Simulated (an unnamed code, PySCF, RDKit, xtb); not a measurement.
# SiCClO: from the formula to a structure

Only the formula SiCClO is given (odd number of electrons). Aim: find the structure of lowest free energy at 298.15 K, then its properties.

Plan: many cheap relaxations first (GFN2-xTB), then density-functional screening, relaxation at B3LYP-D3(BJ)/def2-SVP, vibrations and a final energy. The numbers are computed, not measured.

7 further runs of the same task are left out: 1 that didn't finish, 6 set aside as unsound or not needed.

### 1 Possible bonding patterns

A program enumerates the bonding patterns with one Lewis structure each (two rings at most, one unusual centre or charged pair), with their diastereomers. O–O, O–halogen and N–halogen bonds and N–N–N chains are not drawn. That gives 6 candidates.

| label | SMILES | spin |
| --- | --- | --- |
| c305 | [O]C(=[Si])Cl | doublet |
| c364 | O=C=[Si]Cl | doublet |
| c558 | O=[Si]=[C]Cl | doublet |
| c641 | Cl[Si]1=[C]O1 | doublet |
| c922 | [C+]#[Si-]([O])Cl | doublet |
| c982 | ClC1=[Si]O1 | doublet |

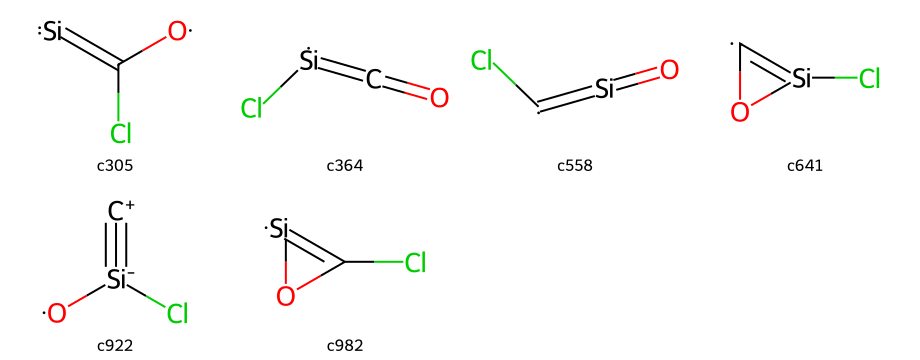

Structural formulas of the candidates.

Candidates are built by distance geometry, with a force field where one applies, in up to four conformers (letters a to d). 8 starts with atoms placed at random are added, to find patterns that the rules miss.

### 2 Search with GFN2-xTB

All 20 starts are relaxed the same way. One of them, c594 (atoms placed at random), in full:

start.xyz reads:

```xyz
4
c594
C     -0.796420     0.070890     1.157600
Cl     0.875770    -0.782480     1.092380
O     -0.758070     0.489400    -1.451510
Si     0.976160    -0.339470    -0.674710
```

On the command line:

```
$ xtb start.xyz --gfn 2 --opt --uhf 1
```

The log of the run, shortened:

```text
* xtb version 6.7.1
[...]
          :  # basis functions                  28          :
[...]
          :  # electrons                        21          :
[...]
          :  Hamiltonian                  GFN2-xTB          :
[...]
          :  net charge                          0          :
          :  unpaired electrons                  1          :
[...]
   *** convergence criteria satisfied after 29 iterations ***
[...]
   *** GEOMETRY OPTIMIZATION CONVERGED AFTER 31 ITERATIONS ***
[...]
   *** convergence criteria satisfied after 3 iterations ***
[...]
         ::                     SUMMARY                     ::
         :::::::::::::::::::::::::::::::::::::::::::::::::::::
         :: total energy             -12.380438277927 Eh    ::
         :: gradient norm              0.004358365444 Eh/a0 ::
         :: HOMO-LUMO gap              0.839114032255 eV    ::
         ::.................................................::
         :: SCC energy               -12.422198134006 Eh    ::
         :: -> isotropic ES            0.010556331355 Eh    ::
         :: -> anisotropic ES         -0.002490491398 Eh    ::
         :: -> anisotropic XC         -0.003450813587 Eh    ::
         :: -> dispersion             -0.002949957063 Eh    ::
         :: repulsion energy           0.041759856079 Eh    ::
         :: add. restraining           0.000000000000 Eh    ::
         :: total charge               0.000000000000 e     ::
         :::::::::::::::::::::::::::::::::::::::::::::::::::::
[...]
        11        1.0000           -0.3024588              -8.2303 (HOMO)
        12                         -0.2716220              -7.3912 (LUMO)
[...]
     #   Z          covCN         q      C6AA      α(0)
     1   6 C        1.759    -0.036    32.227     9.180
     2  17 Cl       0.935    -0.206   105.625    15.723
     3   8 O        1.671    -0.186    17.121     5.586
     4  14 Si       0.785     0.427   222.729    32.433
[...]
     #   Z sym  total        # sym  WBO       # sym  WBO       # sym  WBO
 ---------------------------------------------------------------------------
     1   6 C    2.739 --     3 O    1.264     2 Cl   1.049     4 Si   0.426
     2  17 Cl   1.205 --     1 C    1.049     4 Si   0.114
     3   8 O    2.668 --     4 Si   1.361     1 C    1.264
     4  14 Si   1.901 --     3 O    1.361     1 C    0.426     2 Cl   0.114
 ---------------------------------------------------------------------------
[...]
molecular dipole:
                 x           y           z       tot (Debye)
 q only:        0.538       0.216      -2.030
   full:        0.854      -0.012      -1.840       5.154
molecular quadrupole (traceless):
[...]
          | TOTAL ENERGY              -12.380438277927 Eh   |
          | GRADIENT NORM               0.004358365444 Eh/α |
          | HOMO-LUMO GAP               0.839114032255 eV   |
           -------------------------------------------------
[...]
```

### 3 What the search left

20 of the 20 relaxations converged; 14 ended on a minimum already found. 6 distinct structures remain:

| label | start | SMILES after | spin | energy (kcal/mol) | note |
| --- | --- | --- | --- | --- | --- |
| c922b | drawn and random | O=[Si]=[C]Cl | doublet | 0.0 | bonds changed |
| c650 | random and drawn | O=C=[Si]Cl | doublet | 0.2 |  |
| c968 | random | [Si]O[C]Cl | doublet | 20.4 |  |
| c594 | random | [Si]O[C]Cl | doublet | 20.6 |  |
| c746 | random and drawn | [Cl][C]1[O][Si]1 ‡ | doublet | 27.2 |  |
| c125 | random | [C]1[O][Si]1.[Cl] ‡ | doublet | 79.8 | fell apart |

‡ marks the bonded skeleton alone, with all bonds drawn single: no Lewis structure was assigned that passes a check against the bond lengths.

GFN2-xTB has no spin polarisation, so it can't rank spin states and is rough for open shells.

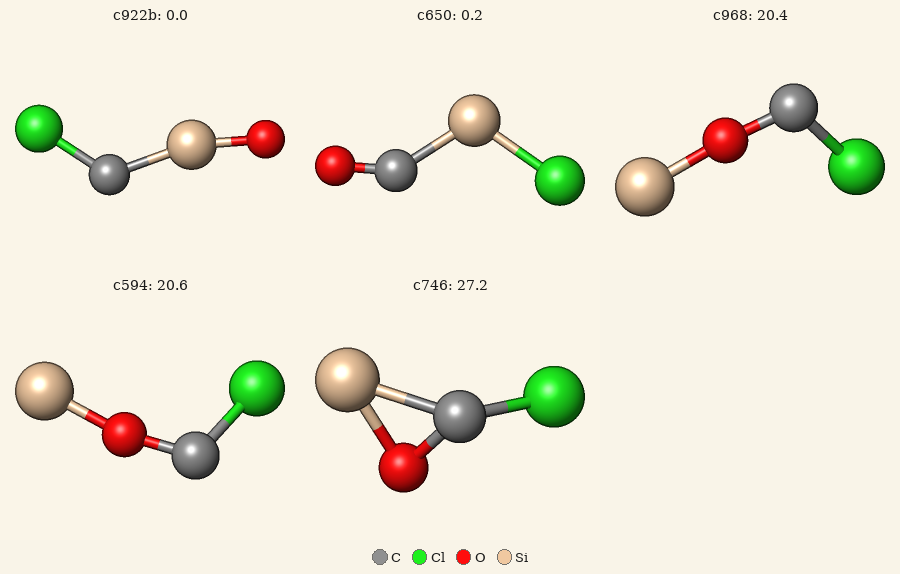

The 5 lowest minima that did not fall apart, with their GFN2-xTB energies in kcal/mol.

### 4 Second filter: single points

A choice of the minima (the low ones first, few conformers of a pattern, up to a cap) and the lowest that fell apart get a single point at r2SCAN-D4/def2-SVP on the tight-binding geometry, and one at HF/STO-3G for comparison. The first, c922b:

input.yaml reads:

```yaml
crystal:
  periodic: [false, false, false]
  atoms:
    - symbol: C
      position_ang: [-3.115543, -0.512571, 0.282582]
    - symbol: Cl
      position_ang: [-4.232310, 0.041138, 1.440882]
    - symbol: O
      position_ang: [0.119500, -0.630093, 0.143215]
    - symbol: Si
      position_ang: [-1.350451, -0.481429, 0.407605]
basis:
  gaussian:
    orbitals: def2-SVP
magnetization:
  spin_polarized: true
  initial_magnetization: 1
hamiltonian:
  xc: r2scan
  dispersion: d4
scf:
  lower_state_search: "off"
output:
  orbitals: {seedname: orbitals}
```

On the command line:

```
$ dft run input.yaml --threads 1 --pin off --max-ram 2610MiB --events-out events.jsonl --progress --plain --runs-dir runs
```

The log of the run, shortened:

```text
Warning: RAYON_NUM_THREADS=1 ignored (pool sized by the plan → 1); use --threads N
Functional definition: r2SCAN
  name "r2SCAN"
[...]
692 factors; their error is unknown
[...]
mean field -23468.28709583 eV, -862.4436433954 hartree, gradient 9.0e-6 eV, S^2 0.762441; 0 other end points of the search recorded, 0 dependent functions left out
reference -23468.28710319 eV, -862.4436436658 hartree; 23, 22 occupied and 41, 42 virtual orbitals, 692 factors
Total energy: -23468.31050434 eV, -862.4445036425 hartree
Checks for a lower state left out: stability, starts, cluster_reference, orbital_swaps, neighbouring_geometries, increment
```

Wall time 6.3 s (1 thread of AMD EPYC (Zen 3), shared host).

Relative energies in kcal/mol, each column from its lowest structure that stays in one piece:

| label | SMILES | spin | GFN2-xTB | HF/STO-3G | r2SCAN-D4/def2-SVP |
| --- | --- | --- | --- | --- | --- |
| c650 | O=C=[Si]Cl | doublet | 0.2 | 0.0 | 0.0 |
| c746 | [Cl][C]1[O][Si]1 ‡ | doublet | 27.2 | 32.4 | 50.5 |
| c968 | [Si]O[C]Cl | doublet | 20.4 | 50.1 | 66.1 |
| c594 | [Si]O[C]Cl | doublet | 20.6 | 49.9 | 66.6 |
| c922b | O=[Si]=[C]Cl | doublet | 0.0 | 98.8 | 72.4 |
| c125 | [C]1[O][Si]1.[Cl] ‡ | doublet | 79.8 | 97.9 | 111.3 |

‡ marks the bonded skeleton alone, with all bonds drawn single: no Lewis structure was assigned that passes a check against the bond lengths.

### 5 Relaxing the best candidates

3 candidates are relaxed at B3LYP-D3(BJ)/def2-SVP (chosen among the lowest in one piece). The first, c650:

input.yaml reads:

```yaml
crystal:
  periodic: [false, false, false]
  atoms:
    - {symbol: C, position_ang: [0.074299, 0.273889, -0.613847]}
    - {symbol: Cl, position_ang: [1.179017, 1.135055, 2.228844]}
    - {symbol: O, position_ang: [-0.355105, -0.046720, -1.659729]}
    - {symbol: Si, position_ang: [-0.402091, 0.537946, 1.106342]}
basis:
  gaussian:
    orbitals: def2-SVP
magnetization:
  spin_polarized: true
  initial_magnetization: 1
relax:
  f_tol: 0.003
hamiltonian:
  xc: {name: B3LYP}
  dispersion: d3bj
```

On the command line:

```
$ dft run input.yaml --threads 1 --pin off --max-ram 2610MiB --events-out events.jsonl --progress --plain --runs-dir runs
```

The log of the run, shortened:

```text
Warning: RAYON_NUM_THREADS=1 ignored (pool sized by the plan → 1); use --threads N
[...]
Functional definition: B3LYP
  name "B3LYP"
[...]
647 factors; integrals over basis functions are off by at most 3.9e-4 eV
[...]
mean field -23475.23361592 eV, -862.6989233001 hartree, gradient 6.0e-5 eV, S^2 0.753412; 2 other end points of the search recorded, 0 dependent functions left out
[...]
reference -23475.23380202 eV, -862.6989301394 hartree; 23, 22 occupied and 41, 42 virtual orbitals, 647 factors
relax step   1: F+E_penalty+E_count = -23475.42664129 eV  Δ(F+E_penalty+E_count) = +0.000e0 eV  max|allowed force component| = 2.468e0 eV/Å  Δτ_max = 0.0000 Å  (45 SCF iters, accepted)
[...]
relax step   4: F+E_penalty+E_count = -23475.75496879 eV  Δ(F+E_penalty+E_count) = -3.835e-2 eV  max|allowed force component| = 9.242e-1 eV/Å  Δτ_max = 0.1016 Å  (42 SCF iters, accepted)
[...]
relax step  12: F+E_penalty+E_count = -23475.79549428 eV  Δ(F+E_penalty+E_count) = -2.171e-7 eV  max|allowed force component| = 2.012e-4 eV/Å  Δτ_max = 0.0002 Å  (24 SCF iters, accepted)
647 factors; integrals over basis functions are off by at most 3.8e-4 eV
mean field -23475.59724686 eV, -862.7122864907 hartree, gradient 2.4e-5 eV, S^2 0.753211; 1 other end points of the search recorded, 0 dependent functions left out
[...]
reference -23475.59742878 eV, -862.7122931763 hartree; 23, 22 occupied and 41, 42 virtual orbitals, 647 factors
Total energy: -23475.79567620 eV, -862.7195786346 hartree
Atom 0 at    -0.150701     0.248674    -0.498943 Å, force    -0.000064    -0.000078    -0.000123 eV/Å
Atom 1 at     1.302374     1.085748     1.870150 Å, force    -0.000186    -0.000050    -0.000047 eV/Å
Atom 2 at     0.026463     0.047780    -1.617402 Å, force     0.000049     0.000042     0.000039 eV/Å
Atom 3 at    -0.682016     0.517967     1.307804 Å, force     0.000201     0.000086     0.000131 eV/Å
Dipole moment:    -0.181204    -0.071984    -0.144909 e Å
```

Wall time 87 s (1 thread of AMD EPYC (Zen 3), shared host).

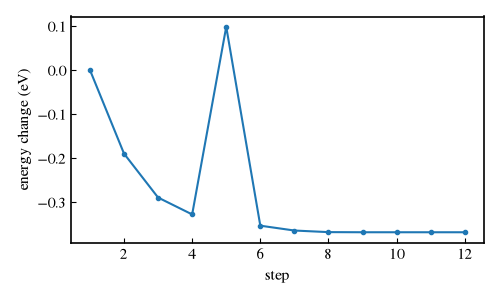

Energy along the run, all evaluated steps.

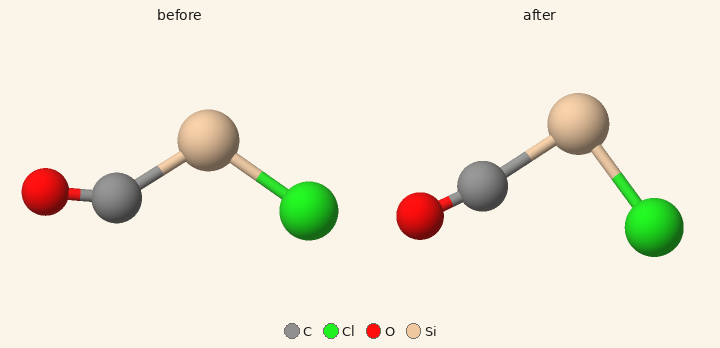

Before and after, at one scale.

After the run. Bond lengths: C1–O3 1.150 Å, C1–Si4 1.902 Å, Cl2–Si4 2.139 Å. Angles: O3–C1–Si4 172.5°, C1–Si4–Cl2 91.6°.

### 6 After refinement

| label | spin | r2SCAN-D4/def2-SVP (kcal/mol) | B3LYP-D3(BJ)/def2-SVP, relaxed (kcal/mol) | time | note |
| --- | --- | --- | --- | --- | --- |
| c650 | doublet | 0.0 | 0.0 | 87 s |  |
| c746 | doublet | 50.5 | 0.0 | 3.3 min | same minimum as c650 |
| c968 | doublet | 66.1 | 67.8 | 64 s |  |

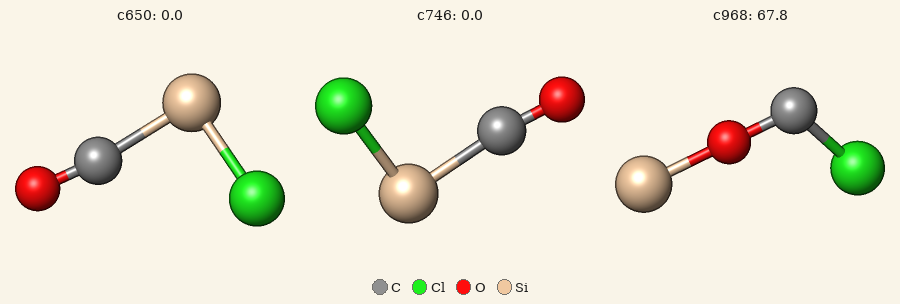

The relaxed structures, with energies at B3LYP-D3(BJ)/def2-SVP in kcal/mol.

### 7 Harmonic analysis of the finalists

The lowest few in one piece go on as finalists. Harmonic vibrations at B3LYP-D3(BJ)/def2-SVP test each finalist and give the zero-point energy and the thermal terms. The first, c650:

input.yaml reads:

```yaml
crystal:
  periodic: [false, false, false]
  atoms:
    - {symbol: C, position_ang: [-0.150701, 0.248674, -0.498943]}
    - {symbol: Cl, position_ang: [1.302374, 1.085748, 1.870150]}
    - {symbol: O, position_ang: [0.026463, 0.047780, -1.617402]}
    - {symbol: Si, position_ang: [-0.682016, 0.517967, 1.307804]}
basis:
  gaussian: {orbitals: def2-SVP}
magnetization: {spin_polarized: true, initial_magnetization: 1}
hamiltonian: {xc: {name: B3LYP}, dispersion: d3bj}
scf: {lower_state_search: off}
phonons: {}
```

On the command line:

```
$ dft run input.yaml --threads 1 --pin off --max-ram 2610MiB --events-out events.jsonl --progress --plain --runs-dir runs
```

The log of the run, shortened:

```text
Warning: RAYON_NUM_THREADS=1 ignored (pool sized by the plan → 1); use --threads N
[... 2 set-up lines as earlier in the session ...]
[...]
647 factors; integrals over basis functions are off by at most 3.6e-4 eV
[...]
mean field -23475.59725525 eV, -862.7122867991 hartree, gradient 9.3e-6 eV, S^2 0.753211; 0 other end points of the search recorded, 0 dependent functions left out
[...]
reference -23475.59743841 eV, -862.7122935300 hartree; 23, 22 occupied and 41, 42 virtual orbitals, 647 factors
[...]
647 factors; integrals over basis functions are off by at most 3.6e-4 eV
mean field -23475.59720894 eV, -862.7122850972 hartree, gradient 2.7e-6 eV, S^2 0.753212; 0 other end points of the search recorded, 0 dependent functions left out
[...]
reference -23475.59739214 eV, -862.7122918296 hartree; 23, 22 occupied and 41, 42 virtual orbitals, 647 factors
[...]
647 factors; integrals over basis functions are off by at most 3.6e-4 eV
[...]
647 factors; integrals over basis functions are off by at most 3.5e-4 eV
[...]
mean field -23475.59718805 eV, -862.7122843297 hartree, gradient 1.6e-6 eV, S^2 0.753207; 0 other end points of the search recorded, 0 dependent functions left out
[...]
reference -23475.59737122 eV, -862.7122910608 hartree; 23, 22 occupied and 41, 42 virtual orbitals, 647 factors
Total energy: -23475.79568581 eV, -862.7195789879 hartree
Atom 0 at    -0.150701     0.248674    -0.498943 Å, force    -0.000070    -0.000086    -0.000146 eV/Å
Atom 1 at     1.302374     1.085748     1.870150 Å, force    -0.000106    -0.000025    -0.000012 eV/Å
Atom 2 at     0.026463     0.047780    -1.617402 Å, force     0.000042     0.000047     0.000064 eV/Å
Atom 3 at    -0.682016     0.517967     1.307804 Å, force     0.000135     0.000063     0.000094 eV/Å
Dipole moment:    -0.181205    -0.071985    -0.144908 e Å
Vibrations: 91.63 259.55 392.35 480.09 524.12 2068.87 cm⁻¹, zero-point energy 0.236600 eV
Checks for a lower state left out: stability, starts, cluster_reference, orbital_swaps, neighbouring_geometries, increment
```

It took 94 s on 1 thread of AMD EPYC (Zen 3), shared host.

### 8 Zero-point energy and free-energy terms

At 298.15 K and 1 atm, ideal gas, rigid rotor and harmonic oscillator:

| label | SMILES | spin | point group | lowest mode (cm⁻¹) | zero-point (kcal/mol) | G − E (kcal/mol) |
| --- | --- | --- | --- | --- | --- | --- |
| c650 | [O][C][Si][Cl] ‡ | doublet | Cs | 92 | 5.5 | -13.2 |
| c968 | [Si]O[C]Cl | doublet | Cs | 85 | 4.8 | -13.7 |

‡ marks the bonded skeleton alone, with all bonds drawn single: no Lewis structure was assigned that passes a check against the bond lengths.

### 9 Energies at the top level

Single points at CCSD(T)/def2-SVP on the refined geometries decide the order.

c650, CCSD(T)/def2-SVP:

input.yaml: that of step 7 with these lines changed.

```diff
@@ -10,4 +10,3 @@
 magnetization: {spin_polarized: true, initial_magnetization: 1}
-hamiltonian: {xc: {name: B3LYP}, dispersion: d3bj}
-scf: {lower_state_search: off}
-phonons: {}
+correlation: {method: ccsd_t, frozen_orbitals: {Si: 5, Cl: 5, C: 1, O: 1}}
+scf: {omitted_lower_state_checks: [cluster_reference]}
```

On the command line:

```
$ dft run input.yaml --threads 1 --pin off --max-ram 2610MiB --events-out events.jsonl --progress --plain --runs-dir runs
```

The log of the run, shortened:

```text
Warning: RAYON_NUM_THREADS=1 ignored (pool sized by the plan → 1); use --threads N
Functional definition: HF
  name "HF"
[...]
598 factors; integrals over basis functions are off by at most 1.2e-3 eV
[...]
mean field -23424.16522157 eV, -860.8221944232 hartree, gradient 2.2e-6 eV, S^2 0.771932; 3 other end points of the search recorded, 0 dependent functions left out
12 core orbitals not correlated: weight in the atoms' cores, before any rotation towards them, 1.000 or more for the frozen orbitals, at most 0.000 for the correlated occupied ones
reference -23424.16522157 eV, -860.8221944232 hartree; 11, 10 occupied and 41, 42 virtual orbitals, 598 factors
second order -13.60802776 eV of doubles, -0.00000000 eV of singles
cycle   1  -13.72880973 eV  change   -1.2e-1 eV  update   1.2e-1
[...]
cycle  12  -14.33354978 eV  change   -8.4e-6 eV  update   1.3e-5
perturbative correction -0.53353185 eV, -0.0196069338 hartree
Total energy: -23439.03230319 eV, -861.3685495957 hartree
Checks for a lower state left out: cluster_reference
```

Run time: 14 s. Hardware: 1 thread of AMD EPYC (Zen 3), shared host.

### 10 c650 at MP2/def2-TZVPP

input.yaml reads:

```yaml
crystal:
  periodic: [false, false, false]
  atoms:
    - symbol: C
      position_ang: [-0.150701, 0.248674, -0.498943]
    - symbol: Cl
      position_ang: [1.302374, 1.085748, 1.870150]
    - symbol: O
      position_ang: [0.026463, 0.047780, -1.617402]
    - symbol: Si
      position_ang: [-0.682016, 0.517967, 1.307804]
basis:
  gaussian:
    orbitals: def2-TZVPP
magnetization:
  spin_polarized: true
  initial_magnetization: 1
correlation:
  method: mp2
  frozen_orbitals: {Si: 5, Cl: 5, C: 1, O: 1}
```

On the command line:

```
$ dft run input.yaml --threads 1 --pin off --max-ram 2610MiB --events-out events.jsonl --progress --plain --runs-dir runs
```

The log of the run:

```text
Warning: RAYON_NUM_THREADS=1 ignored (pool sized by the plan → 1); use --threads N
[... 2 set-up lines as earlier in the session ...]
  exchange = exact_x
  correlation = 0
908 factors; integrals over basis functions are off by at most 1.1e-3 eV
mean field evaluation 1: about -23432.8420 eV, gradient 2.1e1 eV
mean field evaluation 2: about -23432.8497 eV, gradient 2.1e1 eV
mean field evaluation 4: about -23435.0156 eV, gradient 2.6e0 eV
mean field evaluation 8: about -23435.0941 eV, gradient 2.4e-1 eV
mean field evaluation 16: about -23434.8165 eV, gradient 1.7e0 eV
mean field -23435.09787468 eV, -861.2239620147 hartree, gradient 1.8e-6 eV, S^2 0.776347; 3 other end points of the search recorded, 0 dependent functions left out
12 core orbitals not correlated: weight in the atoms' cores, before any rotation towards them, 1.000 or more for the frozen orbitals, at most 0.000 for the correlated occupied ones
reference -23435.09787468 eV, -861.2239620147 hartree; 11, 10 occupied and 123, 124 virtual orbitals, 908 factors
second order -17.49724664 eV of doubles, -0.00000000 eV of singles
Total energy: -23452.59512132 eV, -861.8669739687 hartree
```

Wall time 18 s (1 thread of AMD EPYC (Zen 3), shared host).

### 11 c968 at CCSD(T)/def2-SVP

input.yaml reads:

```yaml
crystal:
  periodic: [false, false, false]
  atoms:
    - {symbol: C, position_ang: [-0.273025, 0.356510, -0.903946]}
    - {symbol: Cl, position_ang: [1.364427, 1.109002, -0.913400]}
    - {symbol: O, position_ang: [-0.519886, -0.033585, 0.286484]}
    - {symbol: Si, position_ang: [-0.840167, -0.546246, 1.859080]}
basis:
  gaussian:
    orbitals: def2-SVP
magnetization:
  spin_polarized: true
  initial_magnetization: 1
correlation:
  method: ccsd_t
  frozen_orbitals: {Si: 5, Cl: 5, C: 1, O: 1}
scf:
  omitted_lower_state_checks: [cluster_reference]
```

On the command line:

```
$ dft run input.yaml --threads 1 --pin off --max-ram 2610MiB --events-out events.jsonl --progress --plain --runs-dir runs
```

The log of the run, shortened:

```text
Warning: RAYON_NUM_THREADS=1 ignored (pool sized by the plan → 1); use --threads N
[... 2 set-up lines as earlier in the session ...]
[...]
605 factors; integrals over basis functions are off by at most 1.4e-3 eV
[...]
mean field -23421.36447675 eV, -860.7192689494 hartree, gradient 2.6e-6 eV, S^2 0.959324; 14 other end points of the search recorded, 0 dependent functions left out
12 core orbitals not correlated: weight in the atoms' cores, before any rotation towards them, 1.000 or more for the frozen orbitals, at most 0.000 for the correlated occupied ones
reference -23421.36447675 eV, -860.7192689494 hartree; 11, 10 occupied and 41, 42 virtual orbitals, 605 factors
second order -12.91254927 eV of doubles, -0.00000000 eV of singles
cycle   1  -13.27680018 eV  change   -3.6e-1 eV  update   1.3e-1
[...]
cycle  21  -14.06867761 eV  change    2.4e-6 eV  update   1.6e-5
perturbative correction -0.50669351 eV, -0.0186206432 hartree
Total energy: -23435.93984787 eV, -861.2549039585 hartree
Checks for a lower state left out: cluster_reference
```

Run time: 32 s. Hardware: 1 thread of AMD EPYC (Zen 3), shared host.

(Continued in part 2 of 2.)
